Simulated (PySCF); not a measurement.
```yaml
atoms:
  - { symbol: C, position_ang: [-1.5844, 0.7400, 0.1969] }
  - { symbol: C, position_ang: [-0.6973, 0.2219, -0.7469] }
  - { symbol: C, position_ang: [-0.1312, -1.0473, -0.6915] }
  - { symbol: Al, position_ang: [1.5370, 0.0950, 0.6808] }
  - { symbol: H, position_ang: [-1.8878, 0.1514, 1.0664] }
  - { symbol: H, position_ang: [-1.9793, 1.7524, 0.0981] }
  - { symbol: H, position_ang: [-0.4201, 0.8649, -1.5897] }
  - { symbol: H, position_ang: [-0.4214, -1.7620, 0.0859] }
  - { symbol: H, position_ang: [0.4791, -1.4260, -1.5136] }
  - { symbol: H, position_ang: [2.4474, -1.1824, 0.3328] }
  - { symbol: H, position_ang: [1.8836, 1.4692, -0.0547] }
  - { symbol: H, position_ang: [0.7792, 0.1218, 2.0861] }
```

Geometry: PBE0-D3(BJ)/def2-SVP.

These are results of PySCF 2.14.0, density-fitted response routines, DFT single point, gas phase, functional B3LYP, not measurements.

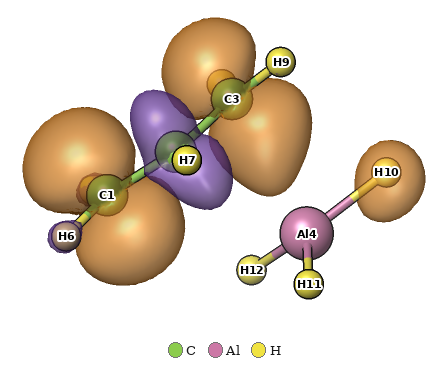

C3H5···AlH3 (SMILES [AlH3].[CH2]C=C) (doublet). Isosurfaces of the spin density at +0.02 (orange) and −0.02 e/Å³ (purple), seen at a tilt.

> Describe the spin distribution.

The unpaired spin (1 electron) lies mostly on C1 (about 0.5) and C3 (about 0.3), in electrons by Hirshfeld's partition.

The PySCF run behind this (12 atoms in its input) took 30 s of wall time on one thread of Intel Xeon at 2.7 GHz, with a peak memory of 0.66 GiB. The host was shared with other jobs.
